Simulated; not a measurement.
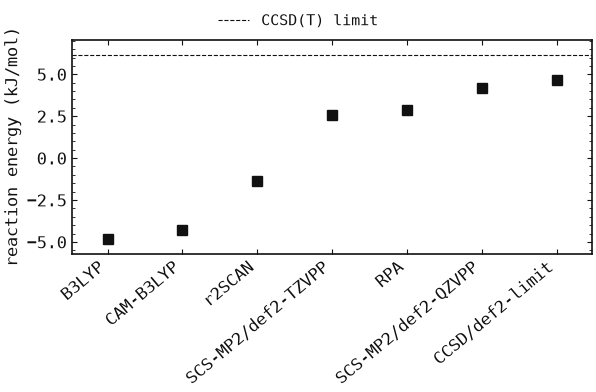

Electronic reaction energy of C₂H₈OSn (CC[O][SnH3]) + H₂O (O) → SnH₄O ([OH][SnH3]) + C₂H₆O (CCO) (SMILES in brackets) at several levels (functionals in def2-TZVPP unless a basis is named), isolated molecules at PBE0-D4 triple-zeta geometries, minima by their frequencies, no zero-point or thermal terms. The line is frozen-core CCSD(T) at the basis limit (MP2 extrapolated from triple and quadruple zeta, plus CCSD(T) less MP2 in a smaller set). RPA holds a correlation term that converges slowly with the basis, so part of the distance to the limit is basis error. The distance of SCS-MP2/def2-TZVPP and SCS-MP2/def2-QZVPP to the limit includes basis error. Core potentials past Kr.

### What range do the values span, the line included?

From −4.9 kJ/mol (B3LYP) to 6.2 kJ/mol (CCSD(T) limit).

### Which level comes closest to the line (CCSD(T) limit), and which misses most?

Closest CCSD/def2-limit (4.7 kJ/mol), against 6.2 kJ/mol; farthest B3LYP (−4.9 kJ/mol).

Note: outer-core shells are correlated without core-valence functions, which makes the correlated values less sure; spin-orbit coupling is left out, and with Sn it can shift these values; one conformer of each flexible molecule.
